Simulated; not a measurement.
# Layer-resolved density of states of Ir(110)

The density of states of Ir(110), projected onto the atoms of each layer (PBE, 10 × 14 k-points in the plane). Symbols along the top name the layers, the dashed line is the Fermi level. The brightest or darkest 1 % of values share one colour.

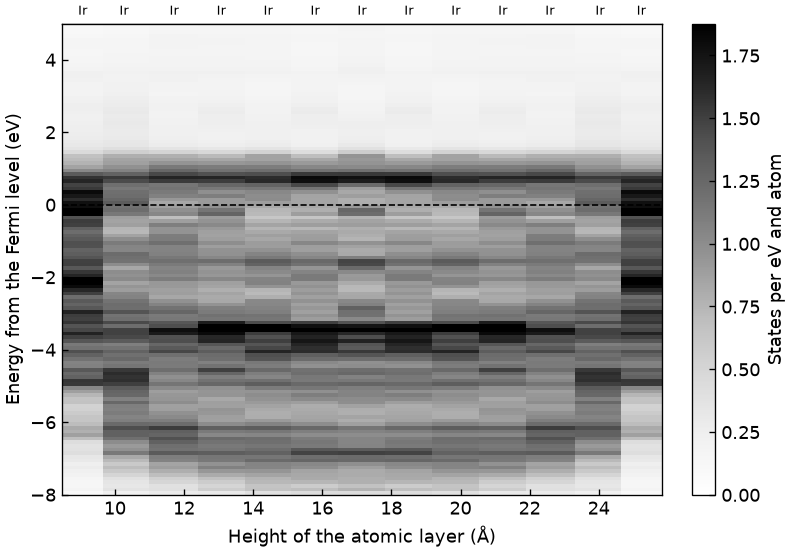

Within 1 eV of the Fermi level the lowest layer holds 1.55 states per eV and atom, the topmost 1.55 and the middle one 1.04. Spin–orbit coupling is left out.

Unless a measurement is named, the values are calculated.

The run (SCF, bands and DOS, PBE, Ir, 13 atoms, k-mesh 10×14×1, cutoff 420 eV) took 5.9 min on 4 threads of Intel Xeon Platinum 8259CL at 2.50GHz (Skylake/Cascade Lake), shared host.
